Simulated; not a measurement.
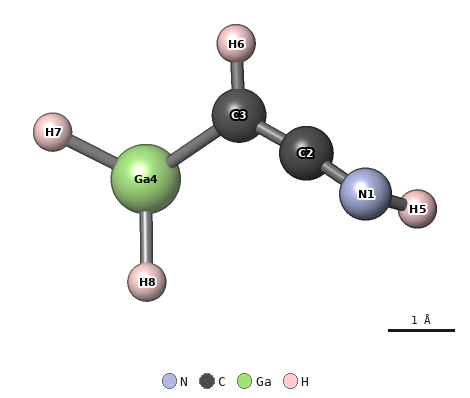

Fig. 1: The structure (ball-and-stick view, seen at a tilt; atoms are numbered from 1 in the order of the input). Sticks mark near contacts. Bond lengths as drawn: C–C 1.31 Å, C–Ga 2.03 Å, C–H 1.10 Å, C–N 1.25 Å, Ga–H 1.61 Å and H–N 1.03 Å.

**C₂H₄GaN (charge −1): single-point calculation**

- system: C₂H₄GaN, charge −1, multiplicity 2
- method: CCSD(T)/def2-SVP, UHF

The geometry was optimised with r2SCAN/def2-SVP.

## The input
```yaml
crystal:
  periodic: [false, false, false]
  atoms:
    - {symbol: N, position_ang: [0.458914, 2.098960, -0.906097]}
    - {symbol: C, position_ang: [0.403471, 1.135133, -0.108306]}
    - {symbol: C, position_ang: [0.379995, 0.053146, 0.626582]}
    - {symbol: Ga, position_ang: [-0.737239, -1.598542, 0.227550]}
    - {symbol: H, position_ang: [-0.331303, 2.746572, -0.780613]}
    - {symbol: H, position_ang: [0.917787, 0.072211, 1.583402]}
    - {symbol: H, position_ang: [0.106841, -2.901034, 0.669558]}
    - {symbol: H, position_ang: [-1.198366, -1.606445, -1.312076]}
basis:
  gaussian:
    orbitals: def2-SVP
total_charge: -1
magnetization:
  spin_polarized: true
  initial_magnetization: 1
correlation:
  method: ccsd_t
  frozen_orbitals: {C: 1, Ga: 9, H: 0, "N": 1}
scf:
  omitted_lower_state_checks: [cluster_reference, increment]
```

Machine: 1 thread of Arm Neoverse V1, 24 GiB of memory available, shared host.

Command:
```bash
dft run run.yaml --threads 1 --pin off --max-ram 3480MiB --events-out events.jsonl --progress --plain --runs-dir runs
```

## The program's output
```
Functional definition: HF
  name "HF"
  exchange = exact_x
  correlation = 0
these checks for a lower state are left out or cut short: cluster_reference, increment
963 factors; integrals over basis functions are off by at most 1.3e-3 eV
mean field evaluation 1: about -55926.0855 eV, gradient 1.9e1 eV
mean field evaluation 2: about -55926.0909 eV, gradient 1.9e1 eV
mean field evaluation 4: about -55928.5979 eV, gradient 2.8e0 eV
mean field evaluation 8: about -55928.7233 eV, gradient 2.9e-1 eV
mean field evaluation 16: about -55928.6577 eV, gradient 8.0e-1 eV
mean field -55928.73071839 eV, -2055.3429440457 hartree, gradient 3.6e-6 eV, S^2 0.781021; 2 other end points of the search recorded, 0 dependent functions left out
12 core orbitals not correlated: weight in the atoms' cores, before any rotation towards them, 1.000 or more for the frozen orbitals, at most 0.000 for the correlated occupied ones
reference -55928.73071839 eV, -2055.3429440457 hartree; 16, 15 occupied and 66, 67 virtual orbitals, 963 factors
second order -17.35986321 eV of doubles, -0.00000000 eV of singles
cycle   1  -17.15415410 eV  change    2.1e-1 eV  update   1.3e-1
cycle   2  -17.79619622 eV  change   -6.4e-1 eV  update   4.3e-2
cycle   3  -17.95818977 eV  change   -1.6e-1 eV  update   2.4e-2
cycle   4  -17.95416756 eV  change    4.0e-3 eV  update   8.1e-3
cycle   5  -17.95576931 eV  change   -1.6e-3 eV  update   4.2e-3
cycle   6  -17.95567228 eV  change    9.7e-5 eV  update   1.8e-3
cycle   7  -17.95597450 eV  change   -3.0e-4 eV  update   8.1e-4
cycle   8  -17.95633298 eV  change   -3.6e-4 eV  update   3.0e-4
cycle   9  -17.95636647 eV  change   -3.3e-5 eV  update   1.2e-4
cycle  10  -17.95631820 eV  change    4.8e-5 eV  update   6.1e-5
cycle  11  -17.95635329 eV  change   -3.5e-5 eV  update   3.0e-5
cycle  12  -17.95634923 eV  change    4.1e-6 eV  update   1.3e-5
perturbative correction -0.72850991 eV, -0.0267722453 hartree
Total energy: -55947.41557753 eV, -2056.0295999540 hartree
Checks for a lower state left out: cluster_reference, increment
```

## Results in brief

| quantity | value |
| --- | --- |
| outcome | converged |
| total energy | −2056.029600 hartree |
| SCF energy | −2055.342944 hartree |
| MP2 energy | −2055.980907 hartree |
| CCSD energy | −2056.002828 hartree |
| correlation energy | −0.686656 hartree |
| (T) correction | −0.026772 hartree |
| basis functions | 94 |
| T1 diagnostic | 0.018 |
| ⟨S²⟩ | 0.781 |
| SCF solution under orbital rotations | stable |
| wall time | 47 s |
| peak memory | 0.72 GiB |
